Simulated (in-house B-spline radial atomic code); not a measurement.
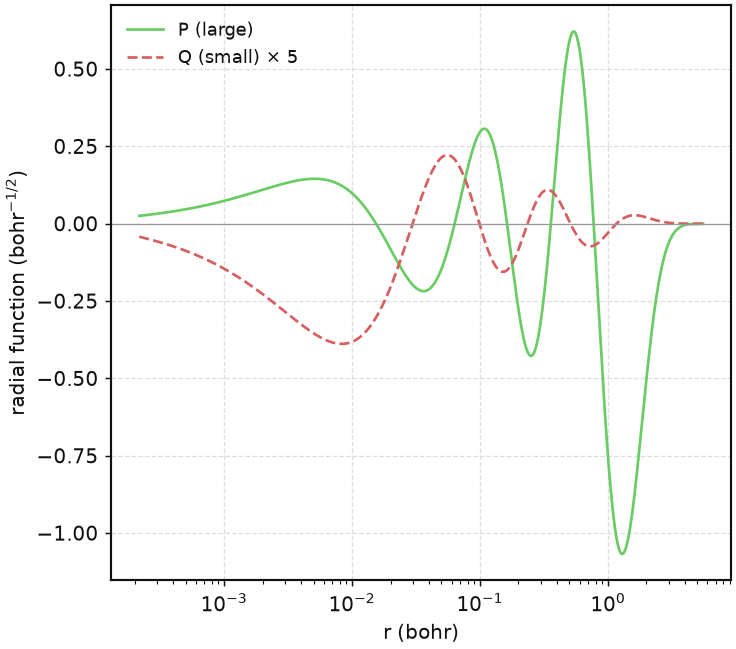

The uranium ion U⁹⁺; electrons: [Xe] 4f14 5d10 6s2 6p3 (open shells shared over both j by 2j + 1). Theory: Dirac-Coulomb PBE0, spherical density, exact exchange averaged over the configuration, Fermi nucleus, basis-set limit (computed with an in-house B-spline radial code).

```
Z = 92
electrons = 83.0
configuration = [Xe] 4f14 5d10 6s2 6p3
hamiltonian = dirac
method = pbe0
spin_polarised = False
nucleus = fermi
rms_radius = 5.8571
mass_number = 238
atomic_mass = 238.050786936
speed_of_light = 137.035999084
exact_exchange = averaged over the configuration
```

Launched within a batch that task.json describes:
```bash
python run_scf.py task.json out
```

The plot shows the large and small radial components of one occupied spinor.

Q: Which spinor (n, l, j) is it?

Answer: It is 6s1/2. The spinor has κ = −1: the large component has l = 0 and 5 radial nodes (r = 0.0154, 0.0634, 0.163, 0.358 and 0.774 bohr), the small one has l = 1. The small component carries 0.037 % of the norm; ⟨r⟩ = 1.35 bohr and the eigenvalue is −160.7 eV. The nodes of P give n − l − 1 and its extent picks the shell; Q has as many nodes as P for κ < 0 and one more for κ > 0.

The run behind this took 4.4 s (wall time) on one thread (processor not recorded).
